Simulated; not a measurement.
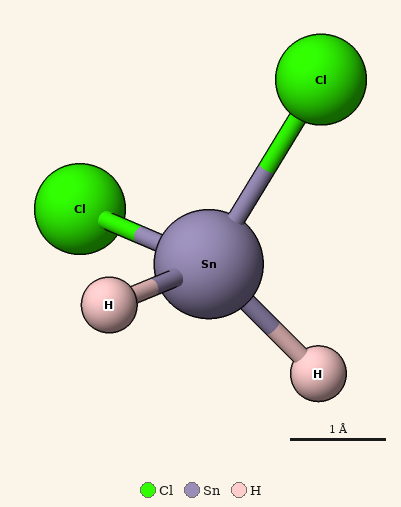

Fig. 1: The structure (ball-and-stick view, seen at a tilt). Sticks mark near contacts. Bond lengths as drawn: Cl–Sn 2.37 Å and H–Sn 1.72 Å.

SnH₂Cl₂ (charge +1): single-point calculation

- system: SnH₂Cl₂, charge +1, multiplicity 2
- method: PBE/def2-SVP, UKS, core potentials def2-SVP

The geometry was optimised with PBE/def2-SVP.

### Input
```yaml
crystal:
  periodic: [false, false, false]
  atoms:
    - {symbol: Cl, position_ang: [-1.828239, -0.343151, 1.244617]}
    - {symbol: Sn, position_ang: [0.192444, -0.102940, 0.038590]}
    - {symbol: Cl, position_ang: [-0.240489, 1.323581, -1.797974]}
    - {symbol: H, position_ang: [0.608441, -1.649131, -0.591329]}
    - {symbol: H, position_ang: [1.317743, 0.698042, 1.064596]}
basis:
  gaussian:
    orbitals: def2-SVP
total_charge: 1
magnetization:
  spin_polarized: true
  initial_magnetization: 1
hamiltonian:
  xc: {name: PBE}
```

Run on 1 thread of Arm Neoverse V2, 24 GiB of memory available, shared host.

Launch command:
```bash
dft run run.yaml --threads 1 --pin off --max-ram 3480MiB --events-out events.jsonl --progress --plain --runs-dir runs
```

### Output
```
Functional definition: PBE
  name "PBE"
  parameter kappa = 0.804
  parameter beta = 0.06672455060314922
  exchange = pbe_x(kappa = kappa, mu = beta*pi^2/3)
  correlation = pbe_c(beta = beta)
797 factors; their error is unknown
mean field evaluation 1: about -30878.9330 eV, gradient 2.4e1 eV
mean field evaluation 2: about -30862.5298 eV, gradient 5.5e1 eV
mean field evaluation 4: about -30882.3729 eV, gradient 3.5e0 eV
mean field evaluation 8: about -30882.4554 eV, gradient 1.2e-1 eV
mean field evaluation 16: about -30882.4314 eV, gradient 7.1e-4 eV
mean field evaluation 32: about -30882.0846 eV, gradient 2.3e-1 eV
mean field evaluation 64: about -30882.4027 eV, gradient 1.4e0 eV
mean field evaluation 96: about -30882.4144 eV, gradient 1.3e0 eV
mean field -30882.43144403 eV, -1134.9084227042 hartree, gradient 6.3e-6 eV, S^2 0.752516; 13 other end points of the search recorded, 0 dependent functions left out
reference -30882.43147784 eV, -1134.9084239468 hartree; 29, 28 occupied and 43, 44 virtual orbitals, 797 factors
Total energy: -30882.43147784 eV, -1134.9084239468 hartree
```

### Results in brief

| quantity | value |
| --- | --- |
| outcome | converged |
| total energy | −1134.908424 hartree |
| basis functions | 72 |
| ⟨S²⟩ | 0.753 |
| SCF solution under orbital rotations | stable |
| wall time | 26 s |
| peak memory | 0.16 GiB |
